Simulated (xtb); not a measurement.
# Frequency calculation of C2H10CuN4 (charge +2) (part 1 of 2)

System: C2H10CuN4, charge +2, multiplicity 2.
Method: GFN1-xTB (xtb 6.7.1 later snapshot).

The geometry was optimised with GFN1-xTB.

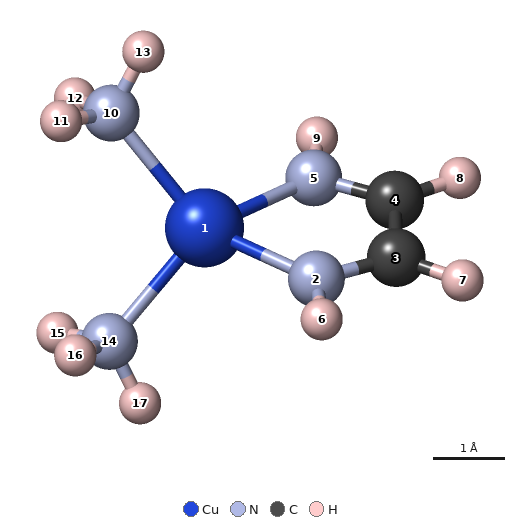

Fig. 1: The structure (ball-and-stick view, seen at a tilt; atoms are numbered from 1 in the order of the input). Sticks mark near contacts. Bond lengths as drawn: Cu–N 2.04 to 2.11 Å, C–C 1.46 Å, C–H 1.09 Å, C–N 1.28 Å and H–N 1.01 to 1.02 Å.

**The input (input.xyz)**
```
17
[Cu(dadH)(NH3)2]2+
Cu    -0.28445    -0.28782     0.00107
N      1.53788     0.12978     0.82531
C      2.03489     1.24836     0.45107
C      1.22790     2.04234    -0.47256
N      0.11184     1.53265    -0.83715
H      2.14440    -0.38304     1.46989
H      3.00632     1.60650     0.79357
H      1.57483     3.01502    -0.82297
H     -0.41042     2.13037    -1.48236
N     -2.30610    -0.16818     0.60571
H     -2.59492    -0.90384     1.24288
H     -2.97534    -0.21410    -0.15601
H     -2.53584     0.69309     1.09202
N     -0.15413    -2.31279    -0.58920
H     -0.88949    -2.61023    -1.22278
H     -0.19472    -2.97695     0.17726
H      0.70736    -2.54118    -1.07574
```

**File xtb.inp**
```
$symmetry
   desy=0.001
$end
```

Hardware: 1 thread of Arm Neoverse V2, 24 GiB of memory available, shared host.

Launched with:
```bash
xtb input.xyz --hess -I xtb.inp --gfn 1 -c 2 -u 1 > run.log
```

**The program's output**
```
* xtb version 6.7.1
   ID    Z sym.   atoms
    1   29 Cu     1
    2    7 N      2, 5, 10, 14
    3    6 C      3, 4
    4    1 H      6-9, 11-13, 15-17

           -------------------------------------------------
          |                Calculation Setup                |
           -------------------------------------------------

          program call               : xtb input.xyz --hess -I xtb.inp --gfn 1 -c 2 -u 1
          coordinate file            : input.xyz
          omp threads                :                     1

molecular fragmentation (1/2 indicates fragments):
11111111111112222
# atoms in fragment 1/2:    13     4
 fragment masses (1/2) :      136.64       17.03
CMA distance (Bohr)    :   5.346
constraining FC (au)   :  0.0500

           -------------------------------------------------
          |                 G F N 1 - x T B                 |
           -------------------------------------------------

      * Hamiltonian:
        H0-scaling (s, p, d)           1.850000    2.250000    2.000000
        zeta-weighting                 0.000000
      * Dispersion:
        s8                             2.400000
        a1                             0.630000
        a2                             5.000000
        s9                             0.000000
      * Repulsion:
        kExp                           1.500000
        rExp                           1.000000
      * Coulomb:
        alpha                          2.000000
        third order                    atomic
        anisotropic                    false
      * Halogen bond correction:
        rad-scale                      1.300000
        damping                        0.440000

          ...................................................
          :                      SETUP                      :
          :.................................................:
          :  # basis functions                  54          :
          :  # atomic orbitals                  53          :
          :  # shells                           35          :
          :  # electrons                        47          :
          :  # halogen bonds                     0          :
          :  max. iterations                   250          :
          :  Hamiltonian                  GFN1-xTB          :
          :  restarted?                      false          :
          :  GBSA solvation                  false          :
          :  PC potential                    false          :
          :  electronic temp.          300.0000000     K    :
          :  accuracy                    1.0000000          :
          :  -> integral cutoff          0.2500000E+02      :
          :  -> integral neglect         0.1000000E-07      :
          :  -> SCF convergence          0.1000000E-05 Eh   :
          :  -> wf. convergence          0.2000000E-04 e    :
          :  Broyden damping             0.4000000          :
          :  net charge                          2          :
          :  unpaired electrons                  1          :
          ...................................................

 iter      E             dE          RMSdq      gap      omega  full diag
   1    -26.1724875 -0.261725E+02  0.740E+00    1.18       0.0  T
   2    -26.1958171 -0.233297E-01  0.443E+00    1.40       1.0  T
   3    -26.1933202  0.249698E-02  0.728E-01    1.28       1.0  T
   4    -26.1981625 -0.484238E-02  0.212E-01    1.41       1.0  T
   5    -26.1986779 -0.515403E-03  0.104E-02    1.37       2.3  T
   6    -26.1986784 -0.477287E-06  0.256E-03    1.37       9.5  T
   7    -26.1986785 -0.398287E-07  0.295E-04    1.37      82.2  T
   8    -26.1986785 -0.331223E-09  0.115E-04    1.37     210.7  T
   9    -26.1986785 -0.191029E-10  0.211E-05    1.37    1151.0  T

   *** convergence criteria satisfied after 9 iterations ***

         #    Occupation            Energy/Eh            Energy/eV
      -------------------------------------------------------------
         1        2.0000           -1.1149054             -30.3381
       ...           ...                  ...                  ...
        18        2.0000           -0.8076237             -21.9766
        19        2.0000           -0.7996910             -21.7607
        20        2.0000           -0.7480992             -20.3568
        21        2.0000           -0.7466189             -20.3165
        22        2.0000           -0.7423120             -20.1993
        23        2.0000           -0.7422625             -20.1980
        24        1.0001           -0.7233795             -19.6842 (HOMO)
        25                         -0.6730507             -18.3146 (LUMO)
        26                         -0.5570559             -15.1583
        27                         -0.4812499             -13.0955
        28                         -0.4591887             -12.4952
        29                         -0.4265926             -11.6082
       ...                                ...                  ...
        53                          0.3799590              10.3392
      -------------------------------------------------------------
                  HL-Gap            0.0503288 Eh            1.3695 eV
             Fermi-level           -0.7153580 Eh          -19.4659 eV

 SCC (total)                   0 d,  0 h,  0 min,  0.011 sec
 SCC setup                      ...        0 min,  0.000 sec (  0.707%)
 Dispersion                     ...        0 min,  0.000 sec (  0.355%)
 classical contributions        ...        0 min,  0.000 sec (  0.090%)
 integral evaluation            ...        0 min,  0.003 sec ( 22.227%)
 iterations                     ...        0 min,  0.004 sec ( 31.122%)
 molecular gradient             ...        0 min,  0.005 sec ( 44.106%)
 printout                       ...        0 min,  0.000 sec (  1.299%)

         :::::::::::::::::::::::::::::::::::::::::::::::::::::
         ::                     SUMMARY                     ::
         :::::::::::::::::::::::::::::::::::::::::::::::::::::
         :: total energy             -25.935495901735 Eh    ::
         :: gradient norm              0.000055415657 Eh/a0 ::
         :: HOMO-LUMO gap              1.369515952026 eV    ::
         ::.................................................::
         :: SCC energy               -26.198678459059 Eh    ::
         :: -> electrostatic           0.362465743703 Eh    ::
         :: repulsion energy           0.269825186175 Eh    ::
         :: dispersion energy         -0.006642628850 Eh    ::
         :: halogen bond corr.         0.000000000000 Eh    ::
         :: add. restraining           0.000000000000 Eh    ::
         :: total charge               2.000000000082 e     ::
         :::::::::::::::::::::::::::::::::::::::::::::::::::::

           -------------------------------------------------
          |                Numerical Hessian                |
           -------------------------------------------------
step length          :   0.00500
SCC accuracy         :   0.30000
Hessian scale factor :   1.00000
frozen atoms in %    :   0.00000    0
RMS gradient         :   0.00006
estimated CPU  time      0.02 min

writing file <hessian>, containing the non-mass-weighted Hessian matrix in atomic units (Eₕ/Bohr²).

 projected vibrational frequencies (cm⁻¹)
eigval :       -0.00    -0.00    -0.00     0.00     0.00     0.00
eigval :       41.66    47.77    54.46    59.70    98.96   111.82
eigval :      194.00   238.46   264.20   282.60   312.26   322.30
eigval :      446.00   547.18   553.72   562.35   580.83   627.05
eigval :      747.79   829.20   962.98   970.19   980.20  1134.69
eigval :     1159.34  1296.56  1332.06  1337.31  1367.72  1553.47
eigval :     1570.51  1573.04  1574.48  1576.36  1627.29  3037.89
eigval :     3046.38  3354.31  3355.71  3398.49  3401.15  3471.97
eigval :     3472.46  3473.36  3474.56
           -------------------------------------------------
          |                Property Printout                |
           -------------------------------------------------

    * Orbital Energies and Occupations

         #    Occupation            Energy/Eh            Energy/eV
      -------------------------------------------------------------
         1        2.0000           -1.1149055             -30.3381
       ...           ...                  ...                  ...
        12        2.0000           -0.8817751             -23.9943
        13        2.0000           -0.8752364             -23.8164
        14        2.0000           -0.8622958             -23.4643
        15        2.0000           -0.8246787             -22.4406
        16        2.0000           -0.8126464             -22.1132
        17        2.0000           -0.8119073             -22.0931
        18        2.0000           -0.8076238             -21.9766
        19        2.0000           -0.7996911             -21.7607
        20        2.0000           -0.7480992             -20.3568
        21        2.0000           -0.7466189             -20.3165
        22        2.0000           -0.7423120             -20.1993
        23        2.0000           -0.7422626             -20.1980
        24        1.0001           -0.7233795             -19.6842 (HOMO)
        25                         -0.6730508             -18.3146 (LUMO)
        26                         -0.5570560             -15.1583
        27                         -0.4812497             -13.0955
        28                         -0.4591884             -12.4952
        29                         -0.4265928             -11.6082
        30                         -0.4175311             -11.3616
        31                         -0.4127702             -11.2320
        32                         -0.4043729             -11.0035
        33                         -0.3803726             -10.3505
        34                         -0.3793143             -10.3217
        35                         -0.3676883             -10.0053
       ...                                ...                  ...
        53                          0.3799592              10.3392
      -------------------------------------------------------------
                  HL-Gap            0.0503287 Eh            1.3695 eV
             Fermi-level           -0.7153580 Eh          -19.4659 eV

  Mulliken/CM5 charges         n(s)   n(p)   n(d)
     1      0.77496  1.08175   0.410  0.686  9.129
     2     -0.32429 -0.69118   1.529  3.796  0.000
     3      0.20311  0.23405   1.065  2.732  0.000
     4      0.20312  0.23406   1.065  2.732  0.000
     5     -0.32429 -0.69123   1.529  3.796  0.000
     6      0.28515  0.47002   0.715  0.000  0.000
     7      0.12247  0.18660   0.878  0.000  0.000
     8      0.12248  0.18661   0.878  0.000  0.000
     9      0.28515  0.47003   0.715  0.000  0.000
    10     -0.47772 -1.09080   1.484  3.994  0.000
    11      0.26766  0.44988   0.732  0.000  0.000
    12      0.26700  0.44931   0.733  0.000  0.000
    13      0.26909  0.45123   0.731  0.000  0.000
    14     -0.47768 -1.09080   1.484  3.994  0.000
    15      0.26769  0.44989   0.732  0.000  0.000
    16      0.26701  0.44931   0.733  0.000  0.000
    17      0.26911  0.45126   0.731  0.000  0.000

Wiberg/Mayer (AO) data.
largest (>0.10) Wiberg bond orders for each atom

 ---------------------------------------------------------------------------
     #   Z sym  total        # sym  WBO       # sym  WBO       # sym  WBO
```
